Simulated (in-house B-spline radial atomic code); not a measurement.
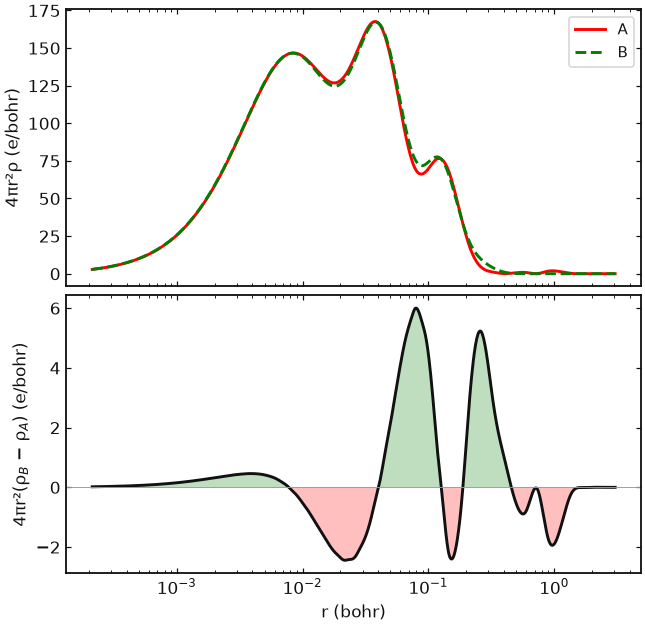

Pu⁷⁵⁺ (Z = 94, 19 electrons) was computed in two configurations: [Ar] 7f1 (open shells shared over both j by 2j + 1); [Ne] 3s2 3p5 3d1 4s1 (open shells shared over both j by 2j + 1). Level of theory: Dirac-Hartree-Fock, average of configuration, Fermi nucleus, basis-set limit. Computed with an in-house B-spline radial code.

The plot shows both radial densities and the radial density of run B less that of run A; on the logarithmic r axis, areas aren't charges.

Which run is A and which is B? Where does the charge move?

A is [Ar] 7f1 (open shells shared over both j by 2j + 1); B is [Ne] 3s2 3p5 3d1 4s1 (open shells shared over both j by 2j + 1). B holds 1.0 electrons more than A where the difference is positive (most at r = 0.080 bohr) and 1.0 electrons fewer where it is negative (most at r = 0.022 bohr), with no net change. The energy of B less that of A is −3501 eV.

Of two timed runs behind this, the shorter needed 0.35 s of wall time and the longer 0.37 s, on one thread (processor not recorded).
